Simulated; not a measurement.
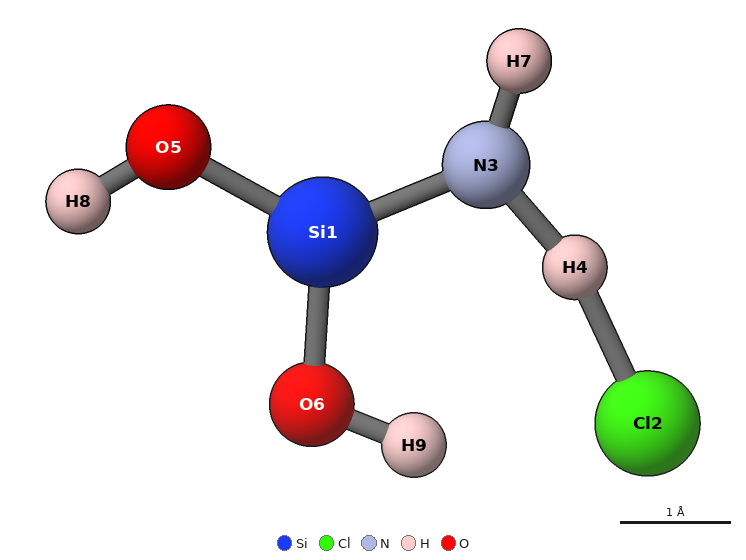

Figure made from data computed with an electronic-structure code.

The atoms are numbered. Geometry: start.

### Describe the coordination of atom 5.

O5 has 2 neighbours (Si1 at 1.62, H8 at 0.96 Å); the arrangement is bent.

### Describe the coordination of atom 6.

O6 has 2 neighbours (Si1 at 1.61, H9 at 1.01 Å); the arrangement is bent.

### What is the geometry at Si1?

Si1 has 3 neighbours (N3 at 1.61, O5 at 1.62, O6 at 1.61 Å); the arrangement is trigonal planar.

### How are the neighbours of atom 3 arranged?

N3 has 3 neighbours (Si1 at 1.61, H4 at 1.25, H7 at 1.01 Å); the arrangement is trigonal planar.

The PBE0-D4/def2-SVP run behind this (9 atoms in its input) needed 45 s of wall time on 4 threads of Arm Neoverse V1. The host was shared, and the program was a development build.
